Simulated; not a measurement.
**SnH2F (SMILES [F][SnH2]): methods side by side**

The species is SnH2F (4 atoms), meant as a doublet with charge 0. SMILES: `[F][SnH2]`. Geometry: relaxed at PBE0-D4/def2-TZVP.

Quantity: the vertical energy of the quartet above the doublet, in eV. The values are calculated.

```json
{"level": "USVWN5/STO-3G", "kind": "LDA", "program": "unnamed code", "value (eV)": "7.35", "less FCI/STO-3G": "+0.33", "CPU time (all runs)": "3.4 s"}
{"level": "U-revPBE/STO-3G", "kind": "GGA", "program": "unnamed code", "value (eV)": "7.35", "less FCI/STO-3G": "+0.33", "CPU time (all runs)": "5.9 s"}
{"level": "UPBE/STO-3G", "kind": "GGA", "program": "unnamed code", "value (eV)": "7.34", "less FCI/STO-3G": "+0.32", "CPU time (all runs)": "5.9 s"}
{"level": "U-r2SCAN/STO-3G", "kind": "meta-GGA", "program": "unnamed code", "value (eV)": "7.43", "less FCI/STO-3G": "+0.41", "CPU time (all runs)": "17 s"}
{"level": "UBHLYP/STO-3G", "kind": "global hybrid", "program": "unnamed code", "value (eV)": "7.26", "less FCI/STO-3G": "+0.24", "CPU time (all runs)": "6.3 s"}
{"level": "UCAM-B3LYP/STO-3G", "kind": "range-separated hybrid", "program": "unnamed code", "value (eV)": "7.46", "less FCI/STO-3G": "+0.44", "CPU time (all runs)": "7.4 s"}
{"level": "UB2PLYP/STO-3G", "kind": "double hybrid", "program": "unnamed code", "value (eV)": "7.37", "less FCI/STO-3G": "+0.35", "CPU time (all runs)": "7 s"}
{"level": "UCCSDT(Q)/STO-3G", "kind": "coupled cluster or CI", "program": "unnamed code", "value (eV)": "7.02", "less FCI/STO-3G": "0.00", "CPU time (all runs)": "4.8 s"}
{"level": "FCI/STO-3G", "kind": "exact in the basis", "program": "unnamed code", "value (eV)": "7.02", "less FCI/STO-3G": "0.00", "CPU time (all runs)": "6.9 s"}
```

FCI/STO-3G is exact within its basis and frozen core, so for wave-function methods in that basis the difference is their error; functionals converge differently with the basis, so for them it is only a difference. All-electron rows without a relativistic Hamiltonian named are non-relativistic. Spin-orbit coupling, which can split open shells on such heavy atoms by tenths of an eV, is left out. The values span 7.02 to 7.46 eV. All rows use very small basis sets, so even the best lies far from the true value. In the correlated wave-function rows the outer d shell of Sn is correlated, in sets not made for it. CPU times are rough (shared hosts): they show what a rung costs within a factor of a few.

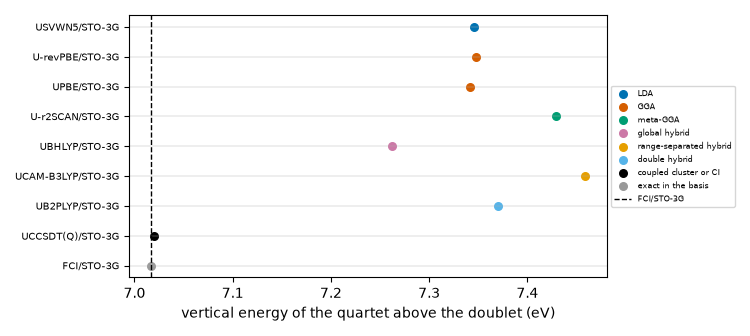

The values of the table, level by level.

Hardware for the timed run behind this: one thread of Arm Neoverse V2. The machine was shared, and the program was a development build.
